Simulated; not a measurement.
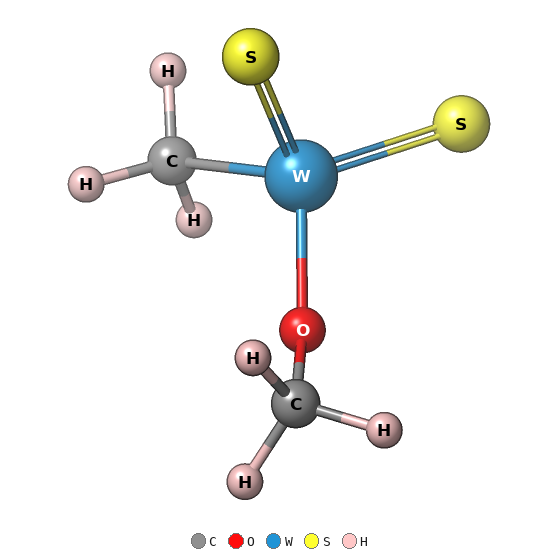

Atoms fade into the background with distance from the viewer. Charge 0, singlet. The computed structure is the end point of a PBE0-D4/def2-TZVP optimisation.

List the symmetry elements and name the point group.

It has no symmetry element but the identity, so the point group is C1. The group has 1 operation. The geometry is chiral, and symmetry allows a dipole moment.

A run of the PBE0-D4/def2-TZVP relaxation behind this (12 atoms in its input) took 3.1 min of wall time on 8 threads of AMD EPYC. The host was shared, so the time is rough. The program was a development build.
